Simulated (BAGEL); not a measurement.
# singlet [C2H7NSi]2+, step by step

Wanted: a single-point energy (singlet [C2H7NSi]2+, HF/6-31G*), then a single-point energy (doublet C2H7NSi+, CASPT2(3,3)/6-31G*) of C2H7NSi. 

The results are computed with BAGEL 1.2.2.

## Step 1: The system as given

[C2H7NSi]2+: 11 atoms, total charge +2, spin state singlet. SMILES of the parent species: `C=NC[SiH3]`. The coordinates come from a PBE0-D4/def2-TZVP relaxation. This is one conformer, not always the lowest. That shape belongs to the parent species and isn't relaxed for this state.

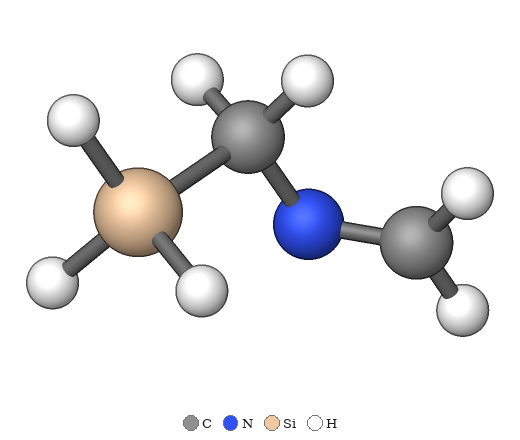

Viewed from a chosen angle; carbon grey, nitrogen blue, silicon light orange, hydrogen white.

## Step 2: The energy at HF/6-31G(d) (density fitting with svp-jkfit, spherical functions) (run 1)

Input file calc.json:

```json
{ "bagel": [

{
  "title": "molecule",
  "basis": "6-31gs.json",
  "df_basis": "svp-jkfit",
  "angstrom": "true",
  "geometry": [
    { "atom": "C", "xyz": [   -0.639400,    1.869300,    0.363900 ] },
    { "atom": "N", "xyz": [   -0.998600,    0.713100,    0.018000 ] },
    { "atom": "C", "xyz": [   -0.299000,   -0.417000,    0.562600 ] },
    { "atom": "Si", "xyz": [    0.706300,   -1.257400,   -0.802700 ] },
    { "atom": "H", "xyz": [   -1.145900,    2.733500,   -0.063200 ] },
    { "atom": "H", "xyz": [    0.166900,    2.059000,    1.086600 ] },
    { "atom": "H", "xyz": [   -1.029900,   -1.151400,    0.917900 ] },
    { "atom": "H", "xyz": [    0.365200,   -0.161700,    1.404500 ] },
    { "atom": "H", "xyz": [    1.729600,   -0.311300,   -1.319900 ] },
    { "atom": "H", "xyz": [   -0.179800,   -1.683000,   -1.914500 ] },
    { "atom": "H", "xyz": [    1.389900,   -2.450100,   -0.232400 ] }
  ]
},
{
  "title": "hf",
  "charge": 2
},
{
  "title": "print",
  "file": "orbitals.molden",
  "orbitals": "true"
}

]}
```

The basis set 6-31G* is read from a file made from the Basis Set Exchange's data (not shown).

Launch:

```console
$ BAGEL_NUM_THREADS=1 BAGEL calc.json > calc.out
```

Standard output:

```text
* using 1 threads per process

  ===============================================================
  ===============================================================

  *** Geometry ***

  { "atom" : "C", "xyz" : [     -1.208291,      3.532465,      0.687671 ] },
  { "atom" : "N", "xyz" : [     -1.887081,      1.347564,      0.034015 ] },
  { "atom" : "C", "xyz" : [     -0.565028,     -0.788016,      1.063160 ] },
  { "atom" : "Si", "xyz" : [      1.334714,     -2.376142,     -1.516883 ] },
  { "atom" : "H", "xyz" : [     -2.165437,      5.165566,     -0.119431 ] },
  { "atom" : "H", "xyz" : [      0.315395,      3.890946,      2.053376 ] },
  { "atom" : "H", "xyz" : [     -1.946229,     -2.175831,      1.734580 ] },
  { "atom" : "H", "xyz" : [      0.690128,     -0.305569,      2.654120 ] },
  { "atom" : "H", "xyz" : [      3.268470,     -0.588272,     -2.494250 ] },
  { "atom" : "H", "xyz" : [     -0.339773,     -3.180409,     -3.617881 ] },
  { "atom" : "H", "xyz" : [      2.626530,     -4.630018,     -0.439172 ] },

  Number of auxiliary basis functions:      481

  Since a DF basis is specified, we compute 2- and 3-index integrals:
    o Being stored without compression. Storage requirement is 0.021 GB

  Number of basis functions:       74
  Number of electrons      :       40

    * METHOD: MOLECULE                             0.34

  *** RHF ***

  === Nuclear Repulsion ===
   156.4613242673

      * DIIS with orbital gradients will be used.

  === RHF iteration (6-31gs.json) ===
      0       -421.95168763          0.01957613           0.06
      1       -422.07065847          0.01543655           0.06
      2       -422.14161896          0.00298816           0.06
      3       -422.14638593          0.00094252           0.06
      4       -422.14717644          0.00047670           0.06
      5       -422.14762985          0.00024712           0.06
      6       -422.14775042          0.00006844           0.06
      7       -422.14775701          0.00002859           0.06
      8       -422.14775809          0.00001885           0.06
      9       -422.14775875          0.00001094           0.06
[... 21 lines of this table left out ...]
     31       -422.14776492          0.00000004           0.11
     32       -422.14776492          0.00000002           0.11
     33       -422.14776492          0.00000001           0.11
     34       -422.14776492          0.00000001           0.11
    * SCF iteration converged.

    * Permanent dipole moment:
           (    0.133539,    -1.555829,    -1.378033) a.u.

    * METHOD: HF                                   3.12

    * METHOD: PRINT                                0.02

  ===============================================================
```

It took 3.9 s on 1 thread of Intel Xeon Platinum 8259CL at 2.50GHz (Skylake/Cascade Lake), shared host; peak memory 0.14 GiB.

## Step 3: Doublet C2H7NSi+: a single-point energy at CASPT2(3,3)/6-31G(d) (density fitting with svp-jkfit, spherical functions, 2 states averaged) (run 2)

Input file input.json:

```json
{ "bagel": [

{
  "title": "molecule",
  "basis": "6-31gs.json",
  "df_basis": "svp-jkfit",
  "angstrom": true,
  "geometry": [
    { "atom": "C", "xyz": [      -0.639400,       1.869300,       0.363900 ] },
    { "atom": "N", "xyz": [      -0.998600,       0.713100,       0.018000 ] },
    { "atom": "C", "xyz": [      -0.299000,      -0.417000,       0.562600 ] },
    { "atom": "Si", "xyz": [       0.706300,      -1.257400,      -0.802700 ] },
    { "atom": "H", "xyz": [      -1.145900,       2.733500,      -0.063200 ] },
    { "atom": "H", "xyz": [       0.166900,       2.059000,       1.086600 ] },
    { "atom": "H", "xyz": [      -1.029900,      -1.151400,       0.917900 ] },
    { "atom": "H", "xyz": [       0.365200,      -0.161700,       1.404500 ] },
    { "atom": "H", "xyz": [       1.729600,      -0.311300,      -1.319900 ] },
    { "atom": "H", "xyz": [      -0.179800,      -1.683000,      -1.914500 ] },
    { "atom": "H", "xyz": [       1.389900,      -2.450100,      -0.232400 ] }
  ]
},

{
  "title": "hf",
  "charge": 2
},

{
  "title": "casscf",
  "nstate": 2,
  "nact": 3,
  "nclosed": 18,
  "charge": 1,
  "nspin": 1,
  "active": [9, 20, 40],
  "maxiter": 200,
  "natocc": true
},

{
  "title": "print",
  "file": "orbitals.molden",
  "orbitals": true
},

{
  "title": "smith",
  "method": "caspt2",
  "ms": true,
  "xms": true,
  "sssr": true,
  "shift": 0.3,
  "shift_imag": true,
  "ncore": 8
}

]}
```

The basis set 6-31G* is read from a file made from the Basis Set Exchange's data (not shown).

Launch:

```console
$ BAGEL_NUM_THREADS=1 BAGEL input.json > input.out
```

Standard output:

```text
* using 1 threads per process

  ===============================================================
  ===============================================================

  *** Geometry ***

  { "atom" : "C", "xyz" : [     -1.208291,      3.532465,      0.687671 ] },
  { "atom" : "N", "xyz" : [     -1.887081,      1.347564,      0.034015 ] },
  { "atom" : "C", "xyz" : [     -0.565028,     -0.788016,      1.063160 ] },
[... 7 lines of this table left out ...]
  { "atom" : "H", "xyz" : [      2.626530,     -4.630018,     -0.439172 ] },

  Number of auxiliary basis functions:      481

  Since a DF basis is specified, we compute 2- and 3-index integrals:
    o Being stored without compression. Storage requirement is 0.021 GB

  Number of basis functions:       74
  Number of electrons      :       40

    * METHOD: MOLECULE                             0.47

  *** RHF ***

[... 11 lines left out ...]
    * SCF iteration converged.
[... 1 line left out ...]
    * Permanent dipole moment:
[... 28 lines left out ...]
    * Second-order optimization converged. *
[... 12 lines left out ...]
     * ci vector, state   0, <S^2> = 0.7500
[... 5 lines left out ...]
     * ci vector, state   1, <S^2> = 0.7500
[... 38 lines left out ...]
    * Zeroth order energy : state  0       -1.8476462202
    * Zeroth order energy : state  1       -1.7926795117
[... 4 lines left out ...]
       #      aibj      arbs      arbi      airj      risj      airs      arst      rist         Etot      error   time
[... 8 lines left out ...]
      ------------------------------------------------------------------------------------------------------------------

    * CASPT2 energy : state  0     -423.2373933618
        w/o shift correction       -423.2307026733
        reference weight              0.8599139297

    * CASPT2 energy : state  1     -423.2872975143
        w/o shift correction       -423.2808063529
        reference weight              0.8613878891

    * MS-CASPT2 Heff
           -423.2373933618        0.0040479908
              0.0040479908     -423.2872975143

    * MS-CASPT2 rotation matrix
             -0.0803280817       -0.9967684783
              0.9967684783       -0.0803280817

    * XMS-CASPT2 rotation matrix
             -0.9998840647        0.0152268559
             -0.0152268559       -0.9998840647

    * MS-CASPT2 energy : state  0     -423.2876237358
    * MS-CASPT2 energy : state  1     -423.2370671402

    * METHOD: SMITH                                1.81

  ===============================================================
```

Wall time 20 s (1 thread of Intel Xeon Platinum 8259CL at 2.50GHz (Skylake/Cascade Lake), shared host); peak memory 0.18 GiB.

## Step 4: Results

```
                                                           quantity          value
                                     run 1, HF/6-31G*: total energy  -422.14776 Eh
                                      run 1, HF/6-31G*: HOMO energy      -23.14 eV
                                      run 1, HF/6-31G*: LUMO energy      -16.21 eV
                                    run 1, HF/6-31G*: HOMO–LUMO gap        6.93 eV
                  doublet C2H7NSi+: energy of the lowest of 2 roots  -423.28762 Eh
doublet C2H7NSi+: lowest excitation energy within this active space        1.38 eV
```
